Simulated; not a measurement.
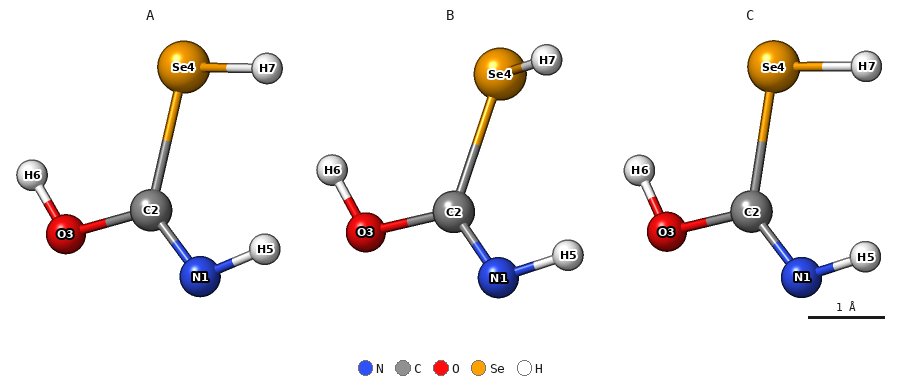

3 geometries from one relaxation of CH₃NOSe, in shuffled order. Style: ball-and-stick. Shown at a tilt.

The run was meant to prepare an end point of a later path (torsion) calculation, from a guessed geometry; whether the relaxed structure still is that end point isn't judged here.

Method: RKS PBE0-D4/def2-SVP. Set-up: no spin polarisation; force threshold 0.015 eV/Å; at most 40 steps.

**Order the frames from highest to lowest energy.**

C, A, B. They are steps 0, 6, 15, at +0.099 eV, +0.023 eV relative to the last. The energy falls by 0.099 eV in 13 accepted moves (15 points after the start). Largest force component: 0.76 eV/Å at the start, 0.011 eV/Å at the end. The line search rejected the trial steps at points 4, 9 of the run, counted from 0. Se4 moves most after the best rigid fit: 0.46 Å. By element the largest moves are Se 0.46 Å, H 0.38 Å, C 0.06 Å, N 0.06 Å, O 0.02 Å. Near-neighbour distances that change, for instance: C2–Se4 1.946 → 1.966 Å, Se4–H7 1.451 → 1.469 Å, C2–O3 1.324 → 1.338 Å, N1–C2 1.245 → 1.253 Å. Among the angles between lasting bonds that change: C2–N1–H5 118.7° → 112.9°, O3–C2–Se4 106.3° → 111.4°, N1–C2–Se4 130.8° → 127.7°. Among other motions, groups turn about C2–Se4 by about 35°.

The PBE0-D4/def2-SVP relaxation behind this (7 atoms in its input) took 75 s (wall time) on one thread (processor not recorded). Launch command: `dft run input.yaml --threads 1 --pin off --max-ram 2048MiB --backend cpu --events-out ev --progress --plain --runs-dir out`. The program was a development build.
